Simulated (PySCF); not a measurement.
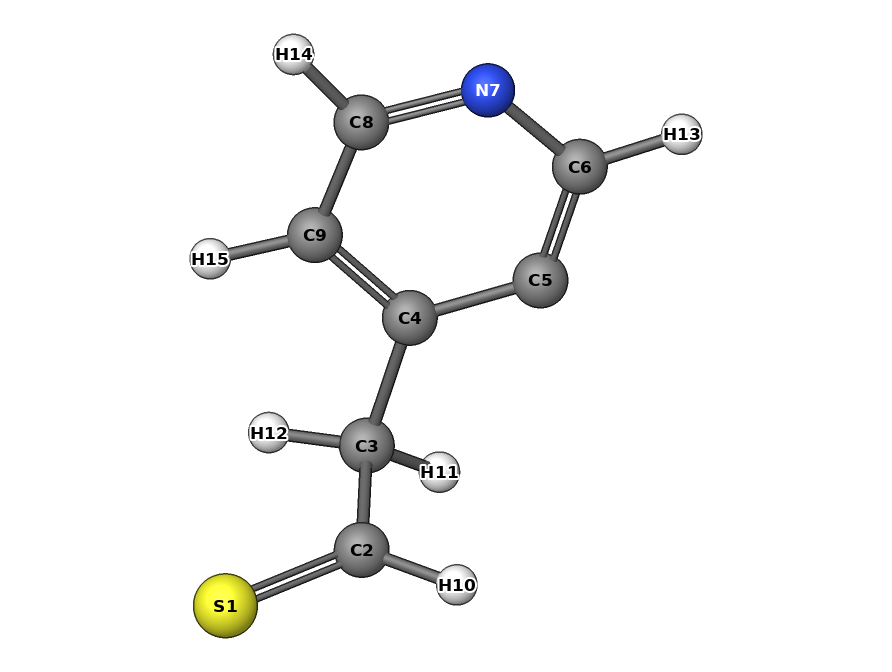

The questions are on Mulliken spin populations. State: neutral, doublet. The geometry was computed by an optimisation with GFN2-xTB. No frequency run is at hand to confirm it as a minimum. Level of theory: UKS B3LYP, pcH-1 on C H N S, non-relativistic (PySCF 2.14.0).

### Which atom carries the largest spin population?

C5 (0.96 e).

### Which atom has the lowest spin population?

C4 (−0.08 e); a negative value comes from spin polarisation.

Give the Mulliken spin populations atom by atom.

```
atom  value (e)
  S1       0.01
  C2       0.00
  C3       0.02
  C4      −0.08
  C5       0.96
  C6      −0.04
  N7       0.10
  C8      −0.04
  C9       0.06
 H10       0.00
 H11       0.00
 H12       0.00
 H13       0.01
 H14       0.01
 H15       0.00
```

Mulliken values depend strongly on the basis set.

Run time: the PySCF run behind this (15 atoms in its input) took 1.8 min of wall time on one thread of Arm Neoverse V1, with a peak memory of 0.98 GiB. The host was shared with other jobs.
